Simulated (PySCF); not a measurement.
**C₃H₆S (Thioacetone): density, localisation and related maps**

Input

```
{"job": {"kind": "nmr", "xc": "PBE0", "basis": "pcSseg-1"}, "charge": 0, "multiplicity": 1}
C     -1.199078    -0.156157     0.385038
C     -0.094846     0.309979    -0.512985
C      1.288418    -0.059885    -0.073305
S     -0.376638     1.167209    -1.866657
H     -1.031850     0.204024     1.414853
H     -1.197525    -1.258713     0.440028
H     -2.177916     0.187173     0.030497
H      2.037684     0.225786    -0.820835
H      1.520862     0.446434     0.880087
H      1.355552    -1.142600     0.127703
```

Command:

```sh
OMP_NUM_THREADS=1 python probes_run.py task.json out
```

Geometry: PBE0-D3(BJ)/def2-SVP.

These are results of PySCF, PBE0/pcSseg-1, SCF density, gas phase, non-relativistic, not measurements.

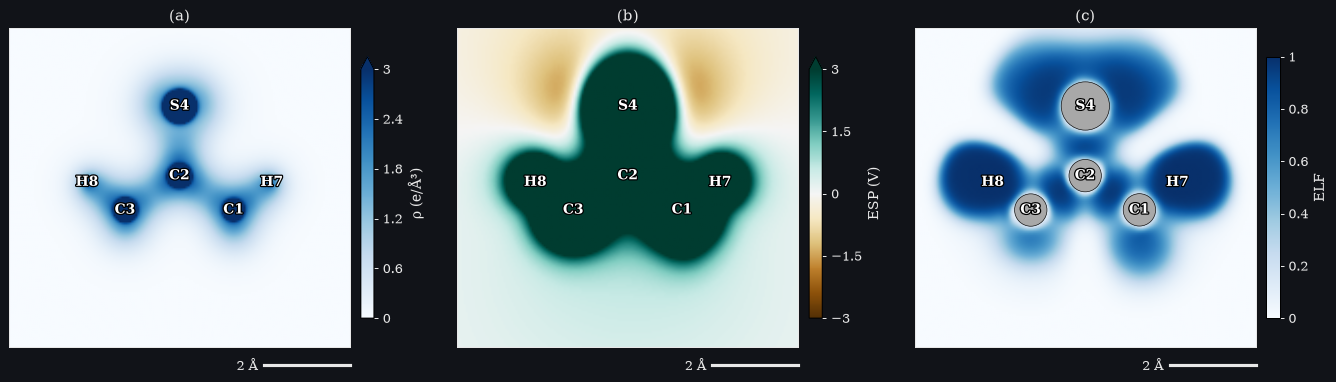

Figure 1. (a) electron density; (b) molecular electrostatic potential; (c) ELF on the plane of atoms C2, C3 and H8. Grey discs cover the atomic cores in the ELF map.

Q: Read the bonding off the picture.

A: Atoms in the plane: C, S and H. C–C (1.50 Å): ρ at the midpoint is about 1.7 e/Å³; the ELF peaks at about 0.95 between the atoms (a shared electron pair). C–S (1.63 Å): ρ at the midpoint is about 1.6 e/Å³; the ELF peaks at about 0.90 between the atoms (a covalent bond). C–H (1.10 Å): ρ is about 2 e/Å³ halfway; the ELF climbs to about 1 towards the hydrogen, as it does in any bond to H (an ordinary covalent bond to hydrogen). The ELF also peaks beside S4, away from the bonds: lone-pair regions. In this plane, outside the dense part of the molecule, the potential is most negative (−1.4 V) near S4.

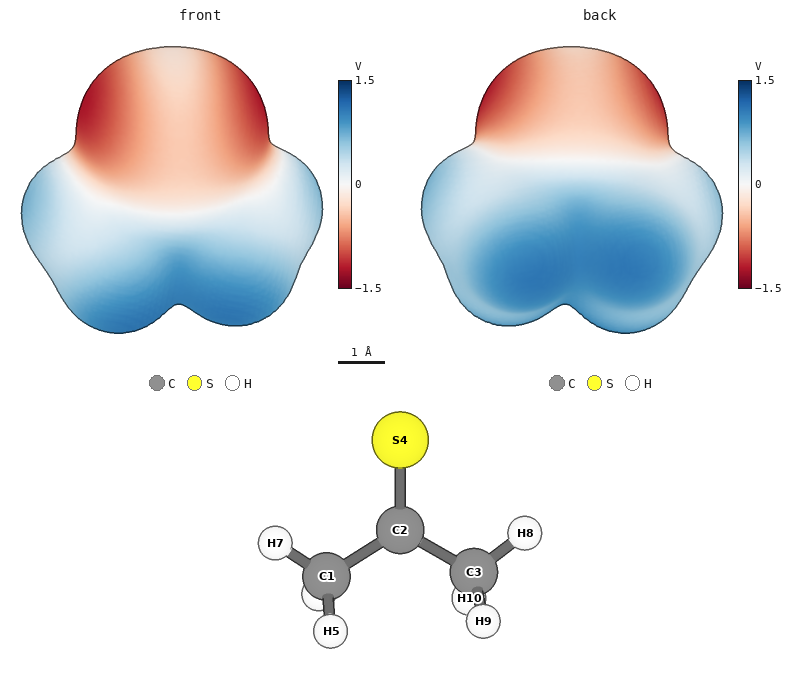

Figure 2. The electrostatic potential painted on the density surface at 0.002 e/bohr³, seen from the front and from behind; red is negative and blue positive. The bare structure is drawn below in the same view.

Q: Describe the electrostatic potential map.

A: The most negative region (about −1.2 V) lies over S4, the most positive (about +1.1 V) over H5, H6, H9 and H10.

Q: How polar is the molecule by this calculation?

A: Its dipole moment is 2.93 D.

Timing: the PBE0/pcSseg-1 NMR shielding run behind this (10 atoms in its input) needed 8.7 s of wall time on one thread of Arm Neoverse V2, with a peak memory of 0.5 GiB. The host was shared with other jobs.
